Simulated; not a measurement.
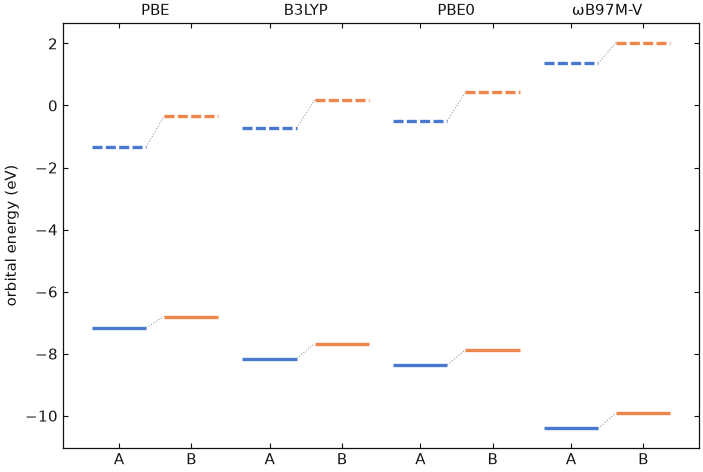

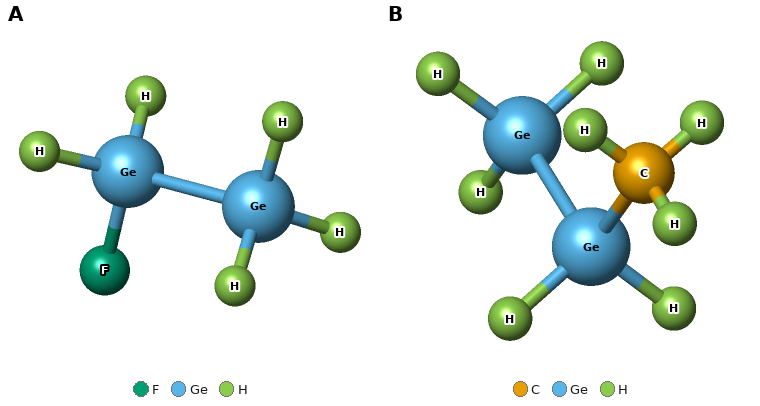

One change: A, Ge₂H₅F (SMILES [F][GeH2][GeH3]), becomes B, CH₈Ge₂ (SMILES [CH3][GeH2][GeH3]). F on Ge is replaced by CH₃. HOMO (solid) and LUMO (dashed) computed in def2-TZVPP at PBE0-D4/def2-TZVP geometries, both minima by their frequencies, gas phase. Empty levels above zero depend strongly on the basis.

What does the change do to HOMO and LUMO?

Answer. PBE: the HOMO rises by 0.36 eV, the LUMO rises by 1.00 eV, and the separation goes from 5.82 to 6.46 eV. B3LYP: the HOMO rises by 0.48 eV, the LUMO rises by 0.90 eV, and the separation goes from 7.44 to 7.86 eV. PBE0: the HOMO rises by 0.48 eV, the LUMO rises by 0.93 eV, and the separation goes from 7.87 to 8.31 eV. ωB97M-V: the HOMO rises by 0.50 eV, the LUMO rises by 0.67 eV, and the separation goes from 11.77 to 11.94 eV.

Do the functionals agree on the effect?

Answer. They agree on the direction for both levels; the HOMO shift lies between 0.36 and 0.50 eV and the LUMO shift between 0.67 and 1.00 eV, while the separations themselves differ by up to 5.9 eV between functionals.
